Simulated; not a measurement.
# The perfect Al wire of staggered 4-rings, part 2 of 3

Aim: is the Al wire of staggered 4-rings a metal or a semiconductor?

DFT PBE, plane waves, PAW; relaxation of a wire's period (the session's first sound run).

So far. Step 2 (The relaxed wire): The cell's length comes to 4.371 Å with spin left out.

## 3. The wire at its relaxed period

This step: DFT PBE, plane waves, PAW; channels and complex bands of a perfect wire.

At the relaxed period the Bloch states of the perfect wire are found at each energy: those that move forward count the open channels, and those that decay describe how a disturbance dies away inside the wire itself. An energy step of 0.035 eV is under the 0.039 eV that the program asks for its thermal average at 300 K.

Input file input.yaml:

```yaml
crystal:
  lattice:
    - [10.759, 0.0, 0.0]
    - [0.0, 10.759, 0.0]
    - [0.0, 0.0, 4.3713338486]
  atoms:
    - { symbol: Al, position: [0.310154196, 0.500009295, 0.0] }
    - { symbol: Al, position: [0.500009295, 0.689864393, 0.0] }
    - { symbol: Al, position: [0.500009295, 0.310154196, 0.0] }
    - { symbol: Al, position: [0.689864393, 0.500009295, 0.0] }
    - { symbol: Al, position: [0.364647176, 0.635371414, 0.5] }
    - { symbol: Al, position: [0.364647176, 0.364647176, 0.5] }
    - { symbol: Al, position: [0.635371414, 0.635371414, 0.5] }
    - { symbol: Al, position: [0.635371414, 0.364647176, 0.5] }
kpoints:
  mp_grid: { grid: [1, 1, 19] }
  band_path: { path: ["Γ", Z], npoints: 50 }
scf:
  occupations: { method: fermi_dirac, width: 0.05 }
hamiltonian:
  xc: pbe
output:
  transmission:
    e_range: [-2, 2]
    de: 0.035
    kmesh: [1, 1]
    reduced_basis: true
    leads: [[0, 0]]
  dos: { e_range: [-5, 4] }
  write_potential: true
  write_density: true
  volumetric_format: npy
  elf: true
```

Launch:

```bash
$ dft run input.yaml --threads 8 --pin off --max-ram 16384MiB --backend cpu --events-out ev --progress --plain --runs-dir out
```

Numbers of over 12 decimals in the logs are rounded to 6 here.

The log of the run:

```text
[...]
Crystal: 8 atoms, lattice volume = 506.008 Å³
Basis set: ecut = 420 eV, 9955 PW (Γ)
Bands: 20, of which v1, the nominal top of the filled ones, is band 12 counted from 1 (11 counted from 0)
Symmetry: 16 space group operations
[...]
k-points: 10 of 19
[...]
SCF iter   1: F=—  HF=-4293.595793 eV  |F-HF|=—  |Δ(HF+E_count)|=         —  Δρ=2.25e-3  dr2=6.27e-2  ethr=1.77e-3  ⟨swp⟩=9.5  Hψ=1420  notcnv=0
[...]
SCF iter   6: F=-4293.582177 eV  HF=-4293.582177 eV  |F-HF|=4.38e-8  |Δ(HF+E_count)|=   2.05e-6  Δρ=2.51e-6  dr2=6.31e-8  ethr=4.17e-10  ⟨swp⟩=7.6  Hψ=975  notcnv=0
SCF 1 converged in 6 iterations: F = -4293.582177 eV  dr2 = 6.31e-8
[...]
NSCF: frozen V_eff on 51 k-points
transmission: 6 of 36 steps passed
transmission: 12 of 36 steps passed
[...]
transmission: 36 of 36 steps passed
WARN: The output density's exchange-correlation potential varies sharply where the density is thin. Do not read a vacuum level from v_tot or v_xc, or from such a field of the output density. On a cell that repeats whose density bears no net charge and no dipole along the vacuum's axis use v_es (v_loc + v_h of the components); under efield.dipole_correction with no amplitude use v_es + v_field, which holds any externa [...]
SCF converged after 6 iterations
Free energy (F): -4293.582177 eV
[...]
Internal energy: -4293.531637 eV  (E = F + TS)
E sigma→0 (E₀):  -4293.556907 eV
Entropy (-TS):   -0.050540 eV (-6.317 meV/atom)
Fermi energy:    -0.727850 eV
[...]
--- Band table (eV; the first three rows and the last of 10) ---
  k-point 0: bands = [... 8 lower, -1.6865, -1.6735, -1.3136, -1.3136, -0.6751, -0.6751, 0.3575, 0.3575, ... 4 higher]
  k-point 1: bands = [... 8 lower, -1.6672, -1.5838, -1.5838, -1.2940, -0.6568, -0.6568, 0.6579, 0.6579, ... 4 higher]
  k-point 2: bands = [... 8 lower, -2.1270, -1.6093, -1.6093, -0.6033, -0.6033, -0.5832, 0.5572, 0.5599, ... 4 higher]
  k-point 9: bands = [... 8 lower, -2.9565, -2.9377, -1.5284, -1.1554, -0.2577, -0.2577, -0.0296, -0.0296, ... 4 higher]
--- Transmission ---
  basis      : 1005 plane waves across, 6 finite elements along
  points     : 1, standing for a mesh of 1 x 1
  filling    : by the input's occupations and mesh, since the crystals that have channels conduct as metals do. If one of these is a semiconductor, that mesh has misplaced its level
  energies   : 115 from -2.000000 to 1.990000 eV about the Fermi level, 0.035000 eV apart; the leads are filled to 0.000000 eV, and channels, transmission and decay are at -0.005000 eV
  crystal 0  : Al8, at the sites [0, 0], period 4.3713 Å: whole cells are its period
    offset         : up to 0.0000 Å between an atom of the period and one for which it stands
    filled         : 8.1 meV under the level at which it is neutral
    channels       : 6.000000e0 a spin
    conductance    : 4.1707e14 S/m² at 300 K; may be off by some 0.0 % by where its bands' edges are placed, 1.2 % from the distance to neutral
```

Wall time 89 s (8 threads of Arm Neoverse V1, shared host); peak memory 2.5 GiB.

Numbers from this step:

- energy at zero smearing: -4293.5569 eV
- channels at the energy nearest the Fermi level, one spin: 6
- conductance of the lead as this run defines it: 6.231 G₀
- band gap: 0 eV

The open channels of the lead, one spin by energy, zero at the Fermi level:

```csv
energy (eV),"open channels of the lead, one spin"
-2.000,5
-1.790,5
-1.615,5
-1.405,5
-1.195,5
-0.985,5
-0.810,8
-0.600,7
-0.390,6
-0.215,6
-0.005,6
0.205,8
0.415,8
0.590,6
0.800,8
1.010,4
1.185,6
1.395,6
1.605,4
1.815,4
```

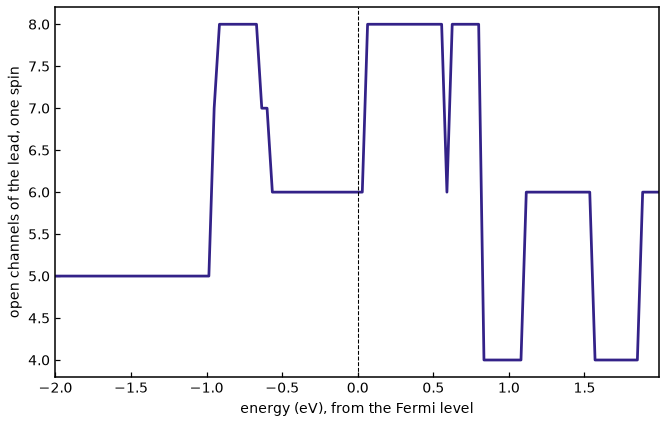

Open channels of the lead, one spin, plotted against energy.

The slowest values at each energy, most degenerate partners merged, listed up to 1.5 1/Å. Im kz of the slowest decaying states against energy, zero at the Fermi level:

```csv
energy (eV),decay 1 (Å⁻¹),decay 2 (Å⁻¹),decay 3 (Å⁻¹),decay 4 (Å⁻¹)
-2.0000,0.0447,0.550,0.780,1.11
-1.7550,0.059,0.482,0.733,1.08
-1.5100,0.0612,0.402,0.683,1.05
-1.2650,0.0533,0.300,0.629,1.01
-0.9850,0.0212,0.0880,0.560,0.976
-0.7400,0.492,0.942,0.943,0.972
-0.4950,0.0391,0.411,0.905,0.907
-0.2500,0.0686,0.308,0.865,0.87
-0.0050,0.0800,0.137,0.823,0.831
0.2400,0.0847,0.779,0.791,0.823
0.4850,0.0806,0.732,0.748,0.780
0.7650,0.0656,0.674,0.696,0.728
1.0100,0.0344,0.107,0.620,0.647
1.2550,0.136,0.560,0.594,0.625
1.5000,0.140,0.492,0.536,0.564
1.7450,0.0257,0.126,0.414,0.471
```

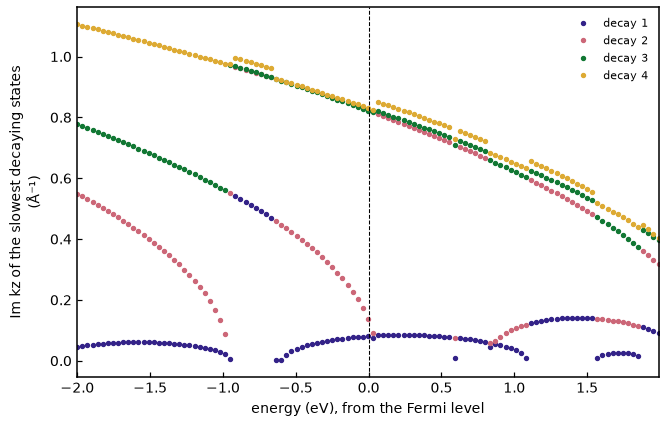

Im kz of the slowest decaying states, plotted against energy.

The electronic bands at the labelled points (eV, zero at the Fermi level):

```csv
point,band 9,band 10,band 11,band 12,band 13,band 14,band 15,band 16
Γ,-0.96,-0.95,-0.59,-0.59,0.05,0.05,1.09,1.09
Z,-2.41,-2.38,-0.64,-0.60,0.57,0.57,0.62,0.62
```

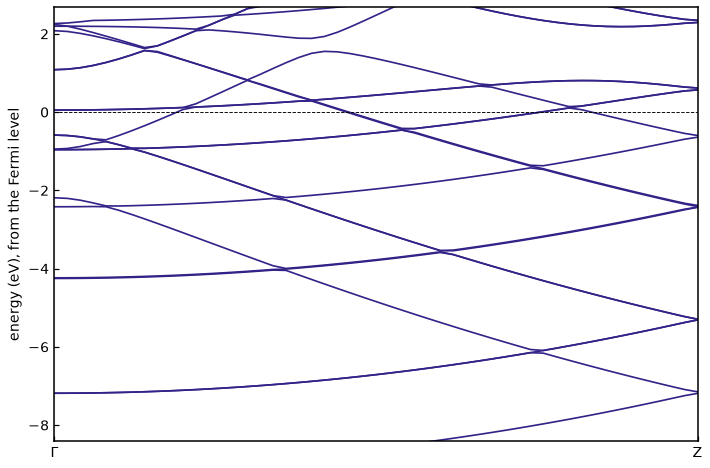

Electronic bands along the path.

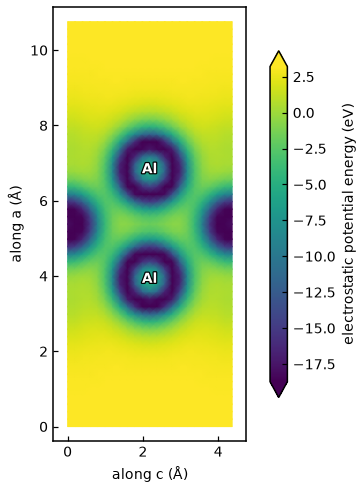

Electrostatic potential energy in the ca plane at fractional y = 0.365, with atoms of Al within 0.2 Å of it. With pseudopotentials it is smooth inside the atoms' cores, unlike the true potential.

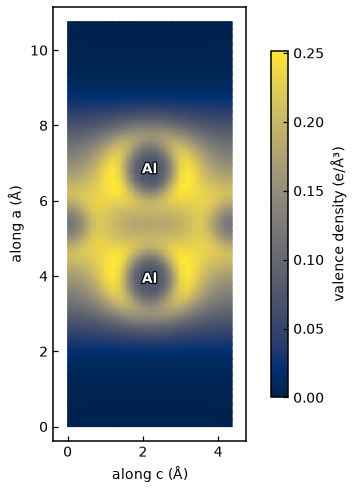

Valence density in the ca plane at fractional y = 0.365, with atoms of Al within 0.2 Å of it. It is the smooth field of the valence electrons, not physical close to the nuclei.

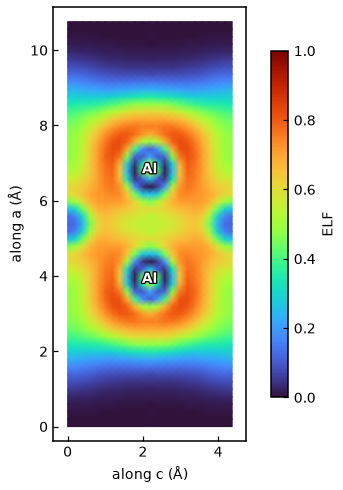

ELF in the ca plane at fractional y = 0.365, with atoms of Al within 0.2 Å of it. It is the smooth field of the valence electrons, not physical close to the nuclei.

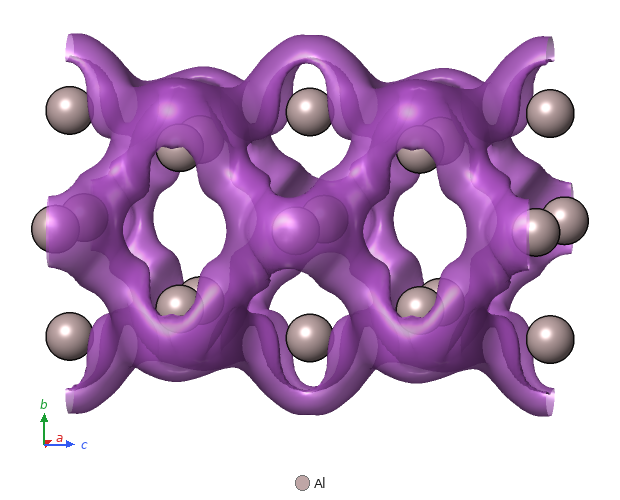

Surface of ELF = 0.76. 1×1×2 cells are drawn.

By hand: the program gives 4.1707 × 10^14 S/m² over the cell's cross-section of 115.76 Å² = 1.158 × 10^-18 m², so one cell conducts 4.828 × 10^-4 S. Divided by G0 = 2e²/h = 7.748 × 10^-5 S this is 6.23 G0, a resistance of 2.07 kΩ.

At the computed energy nearest the Fermi level there are 6 channels a spin, and the thermal average gives 6.23 G₀.

## 4. Levels at the same atoms, level LDA, cutoff 420 eV

This step: DFT LDA, plane waves, PAW; bands of a perfect wire at the PBE geometry.

The atoms stay at the PBE geometry and the functional changes. At fixed atoms LDA and the gradient-corrected functionals usually give like bands; this run checks that. Against the first PBE run of this kind, the mesh along the wire has 14 points against 19.

input.yaml, the sections that differ from step 3:

```yaml
kpoints:
  mp_grid: { grid: [1, 1, 14] }
  band_path: { path: ["Γ", Z], npoints: 50 }
hamiltonian:
  xc: lda
# crystal, scf: as in step 3
# output: removed
```

The log of the run:

```text
[...]
Crystal: 8 atoms, lattice volume = 506.008 Å³
Basis set: ecut = 420 eV, 9955 PW (Γ)
Bands: 20, of which v1, the nominal top of the filled ones, is band 12 counted from 1 (11 counted from 0)
Symmetry: 16 space group operations
[...]
k-points: 8 of 14
[...]
SCF iter   1: F=—  HF=-4095.657776 eV  |F-HF|=—  |Δ(HF+E_count)|=         —  Δρ=2.78e-3  dr2=1.07e-1  ethr=1.77e-3  ⟨swp⟩=9.6  Hψ=1136  notcnv=0
[...]
SCF iter   7: F=-4095.625917 eV  HF=-4095.625917 eV  |F-HF|=4.73e-11  |Δ(HF+E_count)|=   2.31e-8  Δρ=4.82e-7  dr2=1.89e-9  ethr=2.30e-10  ⟨swp⟩=1.0  Hψ=451  notcnv=0
SCF 1 converged in 7 iterations: F = -4095.625917 eV  dr2 = 1.89e-9
[...]
SCF converged after 7 iterations
Free energy (F): -4095.625917 eV
[...]
Internal energy: -4095.576965 eV  (E = F + TS)
E sigma→0 (E₀):  -4095.601441 eV
Entropy (-TS):   -0.048951 eV (-6.119 meV/atom)
Fermi energy:    -0.892512 eV
[...]
--- Band table (eV; the first three rows and the last of 8) ---
  k-point 0: bands = [... 8 lower, -1.8383, -1.8383, -1.4401, -1.4401, -0.8306, -0.8306, 0.1616, 0.1616, ... 4 higher]
  k-point 1: bands = [... 8 lower, -1.9029, -1.8003, -1.8003, -1.2188, -0.7971, -0.7971, 0.6777, 0.6777, ... 4 higher]
  k-point 2: bands = [... 8 lower, -2.6960, -1.6958, -1.6958, -0.6995, -0.6995, -0.1797, 0.0125, 0.0209, ... 4 higher]
  k-point 7: bands = [... 8 lower, -3.2607, -3.2307, -1.4881, -1.4422, -0.3089, -0.3089, -0.2613, -0.2613, ... 4 higher]
```

Run time: 2.9 s. Hardware: 8 threads; peak memory 0.84 GiB.

This step gave:

```
energy at zero smearing : -4095.6014 eV
```

The electronic bands at the labelled points (eV, zero at the Fermi level):

```csv
point,band 9,band 10,band 11,band 12,band 13,band 14,band 15,band 16
Γ,-0.95,-0.95,-0.55,-0.55,0.06,0.06,1.05,1.05
Z,-2.37,-2.34,-0.60,-0.55,0.58,0.58,0.63,0.63
```

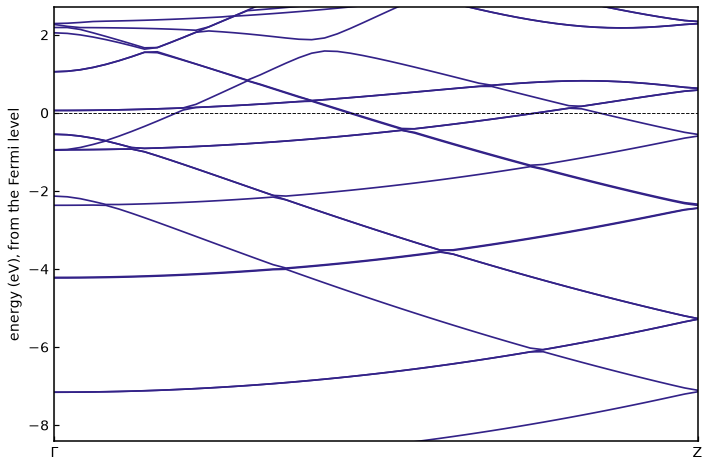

Electronic bands along the path.

Bands cross the Fermi level, as under PBE at the relaxed period.

## 5. Levels at the same atoms, level PBEsol, cutoff 420 eV

This step: DFT PBEsol, plane waves, PAW; bands of a perfect wire at the PBE geometry.

The atoms stay at the PBE geometry and the functional changes. At fixed atoms LDA and the gradient-corrected functionals usually give like bands; this run checks that. Against the first PBE run of this kind, the mesh along the wire has 14 points against 19.

Changes to input.yaml since step 4:

```diff
@@ -20,2 +20,2 @@
 hamiltonian:
-  xc: lda
+  xc: pbesol
```

The log of the run:

```text
[...]
Crystal: 8 atoms, lattice volume = 506.008 Å³
Basis set: ecut = 420 eV, 9955 PW (Γ)
Bands: 20, of which v1, the nominal top of the filled ones, is band 12 counted from 1 (11 counted from 0)
Symmetry: 16 space group operations
[...]
k-points: 8 of 14
[...]
--- Band table (eV; the first three rows and the last of 8) ---
  k-point 0: bands = [... 8 lower, -1.7142, -1.6851, -1.3243, -1.3243, -0.7082, -0.7082, 0.3384, 0.3384, ... 4 higher]
  k-point 1: bands = [... 8 lower, -1.7754, -1.6783, -1.6783, -1.0680, -0.6747, -0.6747, 0.8449, 0.8449, ... 4 higher]
  k-point 2: bands = [... 8 lower, -2.5649, -1.5720, -1.5720, -0.5769, -0.5769, -0.0336, 0.1431, 0.1534, ... 4 higher]
  k-point 7: bands = [... 8 lower, -3.1651, -3.1345, -1.3922, -1.3478, -0.1819, -0.1819, -0.1348, -0.1348, ... 4 higher]
[key lines of the parts left out:]
SCF converged after 6 iterations
Free energy (F): -4189.036973 eV
Fermi energy:    -0.773162 eV
```

It took 2.9 s on 8 threads; peak memory 0.84 GiB.

Bands cross the Fermi level, as under PBE at the relaxed period.

## 6. Levels at the same atoms, level r2SCAN, cutoff 500 eV

This step: DFT r2SCAN, plane waves, PAW; bands of a perfect wire at the PBE geometry.

The atoms stay at the PBE geometry and the functional changes. r2SCAN also reads the kinetic-energy density; it often gives larger moments and wider gaps than PBE, at a higher cost. Against the first PBE run of this kind, the cutoff is 500 eV against 420 and the mesh along the wire has 14 points against 19.

Changes to input.yaml since step 5:

```diff
@@ -20,2 +20,2 @@
 hamiltonian:
-  xc: pbesol
+  xc: r2scan
```

The log of the run:

```text
[...]
Crystal: 8 atoms, lattice volume = 506.008 Å³
Basis set: ecut = 500 eV, 12775 PW (Γ), exchange–correlation on 320×320×128 points (64 copies of the dense FFT grid, shifted against one another)
Bands: 20, of which v1, the nominal top of the filled ones, is band 12 counted from 1 (11 counted from 0)
Symmetry: 16 space group operations
[...]
k-points: 8 of 14
[...]
--- Band table (eV; the first three rows and the last of 8) ---
  k-point 0: bands = [... 8 lower, -1.7741, -1.6096, -1.4174, -1.4174, -0.7190, -0.7190, 0.5674, 0.5674, ... 4 higher]
  k-point 1: bands = [... 8 lower, -1.8764, -1.7183, -1.7183, -0.9987, -0.6833, -0.6833, 0.9576, 0.9836, ... 4 higher]
  k-point 2: bands = [... 8 lower, -2.6770, -1.6153, -1.6153, -0.5791, -0.5791, 0.0742, 0.2006, 0.2090, ... 4 higher]
  k-point 7: bands = [... 8 lower, -3.2240, -3.2193, -1.4625, -1.4134, -0.1505, -0.1505, -0.0967, -0.0967, ... 4 higher]
[key lines of the parts left out:]
SCF converged after 6 iterations
Free energy (F): -4316.055224 eV
Fermi energy:    -0.779398 eV
```

Elapsed: 6 s, on 8 threads; peak memory 1.6 GiB.

The electronic bands at the labelled points (eV, zero at the Fermi level):

```csv
point,band 9,band 10,band 11,band 12,band 13,band 14,band 15,band 16
Γ,-0.99,-0.83,-0.64,-0.64,0.06,0.06,1.35,1.35
Z,-2.44,-2.44,-0.68,-0.63,0.63,0.63,0.68,0.68
```

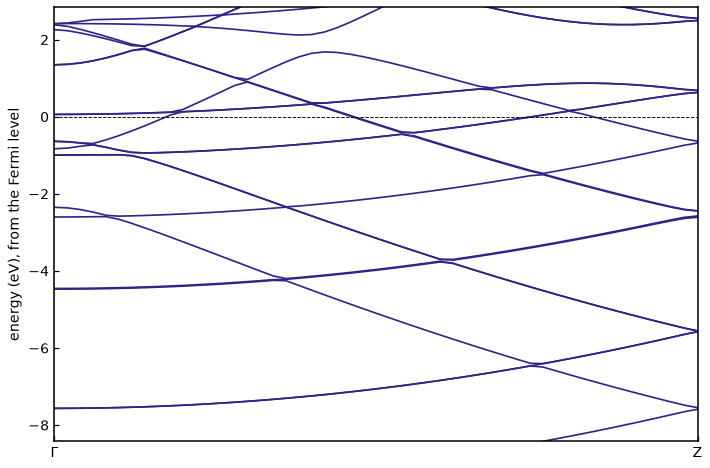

Electronic bands along the path.

Bands cross the Fermi level, as under PBE at the relaxed period.

[end of part 2 of 3]

[Logs are printed without paths, hosts, clocks, repeated set-up lines and the standing remarks that a program may print on its own settings, such as how far it seeks lower states.]

[Hosts, paths, dates, database ids (printed as entryN), source tags and the programs' standing remarks are cut or masked in the printed files.]
